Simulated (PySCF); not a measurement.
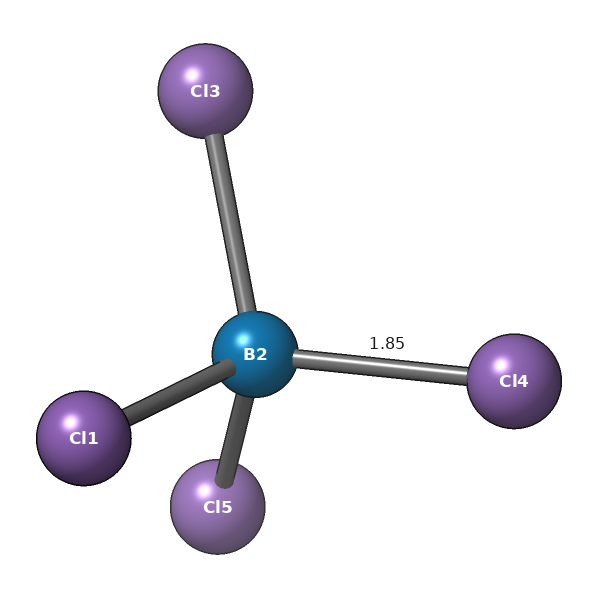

The numbers beside the sticks are distances in Å. Sticks don't show bond order. Charge −1, singlet. Computed geometry: GFN2-xTB optimisation. No frequency run is at hand to confirm it as a minimum.

> Which of the marked bonds are single, double, triple or aromatic?

B2–Cl4 single. This is one Lewis structure.

> Write the SMILES.

Cl[B-](Cl)(Cl)Cl

The TDDFT B3LYP/def2-SVPD run behind this (5 atoms in its input) took 6.4 s of wall time on one thread (processor not recorded).
